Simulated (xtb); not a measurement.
# GFN-FF run of C3H4FSn (SMILES C#[C][Sn]([CH3])[F])

Wanted: a geometry optimisation of C3H4FSn. 

The calculation is run with xtb 6.7.1 later snapshot.

2 further runs of the same task are left out: 2 set aside as unsound or not needed.

### 1 The structure to begin with

C3H4FSn: 9 atoms, total charge 0, spin state doublet. As SMILES, `C#[C][Sn]([CH3])[F]`. All atoms were displaced at random from a relaxed shape. The run starts from this shape.

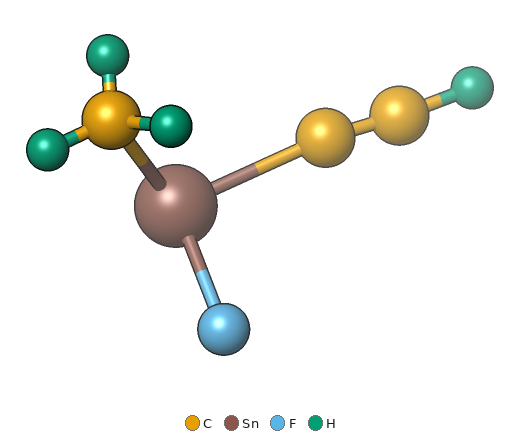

The structure, seen from a chosen angle (carbon amber, tin brown, fluorine blue, hydrogen teal).

### 2 A geometry optimisation at GFN-FF

File start.xyz:

```xyz
9

C     -2.48589     0.21350     1.50093
C     -1.67865     0.28389     0.71835
Sn    -0.20614     0.78602    -1.00759
C      1.47680    -0.83064    -0.93852
F      0.83247     2.36999    -0.07570
H     -3.23976     0.05239     2.31034
H      1.89150    -0.75675     0.15704
H      1.11935    -1.66609    -1.01091
H      2.17644    -0.61735    -1.64049
```

On the command line:

```
$ xtb -o vtight --gfnff --uhf 1 -- start.xyz | tee out.txt
```

The log of the run:

```text
* xtb version 6.7.1
[...]
   *** GEOMETRY OPTIMIZATION CONVERGED AFTER 24 ITERATIONS ***
[...]
         ::                     SUMMARY                     ::
         :::::::::::::::::::::::::::::::::::::::::::::::::::::
         :: total energy              -1.384216775002 Eh    ::
         :: gradient norm              0.000132588026 Eh/a0 ::
         ::.................................................::
         :: bond energy               -1.412600874073 Eh    ::
         :: angle energy               0.000606259197 Eh    ::
         :: torsion energy             0.000118809170 Eh    ::
         :: repulsion energy           0.079742819421 Eh    ::
         :: electrostat energy        -0.048392533321 Eh    ::
         :: dispersion energy         -0.003990981432 Eh    ::
         :: HB energy                  0.000000000000 Eh    ::
         :: XB energy                  0.000000000000 Eh    ::
         :: bonded atm energy          0.000299726036 Eh    ::
         :: external energy            0.000000000000 Eh    ::
         :: add. restraining           0.000000000000 Eh    ::
         :: total charge               0.000000000000 e     ::
[...]
molecular dipole:
                 x           y           z       tot (Debye)
 q only:       -0.468      -0.956      -0.592       3.095
           -------------------------------------------------
          |                Geometry Summary                 |
[...]
          | TOTAL ENERGY               -1.384216775002 Eh   |
          | GRADIENT NORM               0.000132588026 Eh/α |
           -------------------------------------------------
########################################################################
[WARNING] Runtime exception occurred
-1- gfnff_setup: Could not read topology file.
########################################################################
[...]
```

Standard error:

```text
normal termination of xtb
```

It also wrote xtbopt.xyz:

```text
9
 energy: -1.384216775002 gnorm: 0.000132588026 xtb: 6.7.1
C           -2.15566840203357        0.08314175772415        1.35497224759580
C           -1.45052618207135        0.37358995892796        0.41699115689726
Sn          -0.19339806245819        0.88834165895361       -1.09646189092081
C            1.21439403263500       -0.66627579085773       -0.73159924428684
F            0.84986444073007        2.13958777904914       -0.12485036946140
H           -2.77549480562759       -0.16884777207657        2.18573337976566
H            1.57786810210109       -0.59876096580003        0.28960532873413
H            0.75771391766056       -1.64154442348731       -0.87552361003667
H            2.06136695906387       -0.57427220243760       -1.40541699829168
```

Run time: 0.022 s. Hardware: 1 thread of Arm Neoverse V1, shared host.

Steps, from the record of the run:

| step | energy from the first frame kept (eV) |
| --- | --- |
| 0 | 0.0000 |
| 1 | -1.9379 |
| 2 | -2.2593 |
| 3 | -2.2907 |
| 4 | -2.2704 |
| 5 | -2.3266 |
| 6 | -2.3354 |
| 7 | -2.3418 |
| 8 | -2.3464 |
| 9 | -2.3506 |
| 10 | -2.3545 |
| 11 | -2.3565 |
| 12 | -2.3582 |
| 13 | -2.3592 |
| 14 | -2.3596 |
| 15 | -2.3597 |
| 16 | -2.3598 |
| 17 | -2.3598 |
| 18 | -2.3598 |
| 19 | -2.3598 |
| 20 | -2.3598 |
| 21 | -2.3598 |
| 22 | -2.3598 |
| 23 | -2.3598 |

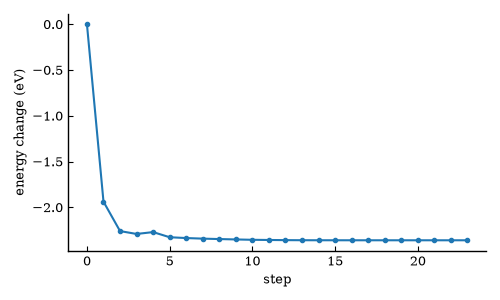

Energy along the run.

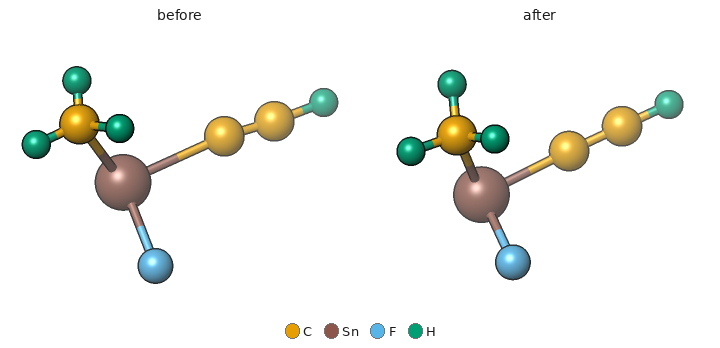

Before and after, at one scale.

After the run. Bond lengths: C1–C2 1.209 Å, C2–Sn3 2.034 Å, Sn3–C4 2.129 Å, Sn3–F5 1.897 Å, C1–H6 1.067 Å, C4–H7 1.086 Å, C4–H8 1.086 Å, C4–H9 1.086 Å. Some angles: C1–C2–Sn3 177.2°, C2–Sn3–C4 95.5°, C2–Sn3–F5 97.2°, C4–Sn3–F5 91.7°, C2–C1–H6 179.7°, Sn3–C4–H7 109.7°, Sn3–C4–H8 110.8°, Sn3–C4–H9 110.3°, H7–C4–H8 108.7°, H7–C4–H9 108.5°.

### 3 Outcome

Level: GFN-FF.

```
                           quantity          value
     steric energy (arbitrary zero)    -1.38422 Eh
dipole moment (from atomic charges)         3.10 D
                  dispersion energy  -10.48 kJ/mol
```

**Reading.** At the final geometry: Bond lengths: C1–C2 1.209 Å, C2–Sn3 2.034 Å, Sn3–C4 2.129 Å, Sn3–F5 1.897 Å, C1–H6 1.067 Å, C4–H7 1.086 Å, C4–H8 1.086 Å, C4–H9 1.086 Å. Some angles: C1–C2–Sn3 177.2°, C2–Sn3–C4 95.5°, C2–Sn3–F5 97.2°, C4–Sn3–F5 91.7°, C2–C1–H6 179.7°, Sn3–C4–H7 109.7°, Sn3–C4–H8 110.8°, Sn3–C4–H9 110.3°, H7–C4–H8 108.7°, H7–C4–H9 108.5°. The optimisation took 24 steps and changed the energy by -2.360 eV.
